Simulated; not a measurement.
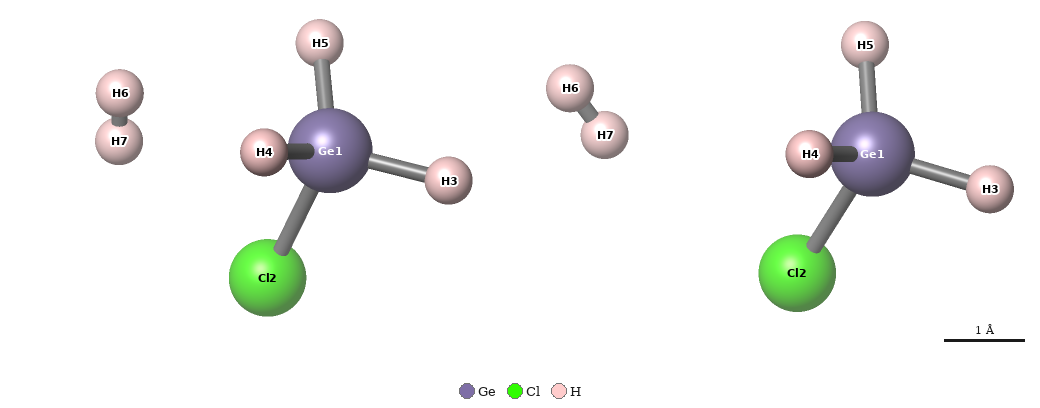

Two geometries of GeH5Cl, drawn at one scale. One is the start of a relaxation, the other its converged end. The picture is a ball-and-stick view, seen at a tilt.

Level of theory: RKS revPBE-D4/def2-SVP. Settings: no spin polarisation; force threshold 0.03 eV/Å; at most 50 steps.

**Which of the two is the end point?**

The right one is the relaxed one. The run was meant to prepare an end point of a later path (reaction) calculation, from a guessed geometry; whether the relaxed structure still is that end point isn't judged here. After 13 geometry steps the energy has fallen by 14.7 kJ/mol. Largest force component: 1.6 eV/Å at the start, 0.023 eV/Å at the end. The forces were under the threshold at step 8 (counted from 0), but the run went on from there. The atom that moves furthest after the best rigid fit is H6 (0.91 Å). By element the largest moves are H 0.91 Å, Ge 0.29 Å, Cl 0.16 Å. Some distances before and after: H6–H7 0.721 → 0.767 Å, Ge1–Cl2 2.212 → 2.192 Å. The run took 27 s on 1 thread of Intel(R) Xeon(R) Platinum 8259CL CPU @ 2.50GHz (Skylake/Cascade Lake), with other jobs on the host, peak memory 0.15 GiB.

Limits of the set-up: the start holds two separate molecules, 2.6 Å apart at their closest, whose relative position is a soft coordinate.
